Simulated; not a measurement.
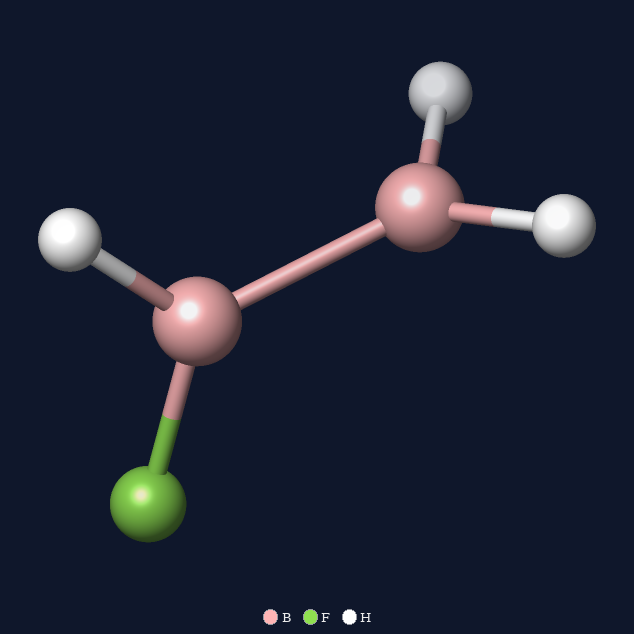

The computed structure is the end point of a PBE0-D4/def2-TZVP optimisation. No frequency run is at hand to confirm it as a minimum. Level of theory: RKS PBE0-D4/def2-TZVPP.

Predict the main results.

The species is B₂FH₃.
- HOMO energy (Kohn–Sham orbital): −8.30 eV
- LUMO energy (Kohn–Sham orbital): −2.20 eV
- HOMO–LUMO gap: 6.10 eV

Cost: the PBE0-D4/def2-TZVPP run behind this (6 atoms in its input) needed 0.9 s on 2 threads of Arm Neoverse V2. The host was shared, so the time is rough. The program was a development build.
